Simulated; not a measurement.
# Layer-resolved density of states of Sr/Pb(110)

The density of states of Sr/Pb(110), projected onto the atoms of each layer (PBE, 3 × 5 k-points in the plane). Symbols along the top name the layers, the dashed line is the Fermi level. The brightest or darkest 1 % of values share one colour.

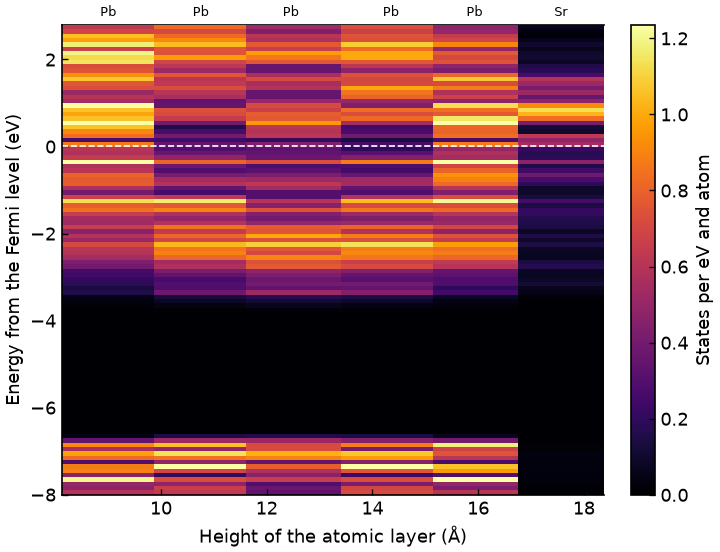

Within 1 eV of the Fermi level the Pb layers at 9.0 and 15.9 Å have the most states, 0.85 per eV and atom, and several layers, among them the Sr one at 17.6 Å, the fewest, 0.43. There is one Sr atom to 69.3 Å² of surface. Sr sits on the upper face alone, in hollows; whether it would rather sit elsewhere isn't told here. The lower face is bare. Only some of the empty bands were computed, so the map stops below the last of them and may lack states near its top. Spin–orbit coupling is left out.

Cost of the run (relaxation of atoms and DOS, PBE, SrPb20, 21 atoms, k-mesh 3×5×1, cutoff 420 eV): 6 min of wall time on 4 threads of Arm Neoverse V1, shared host.
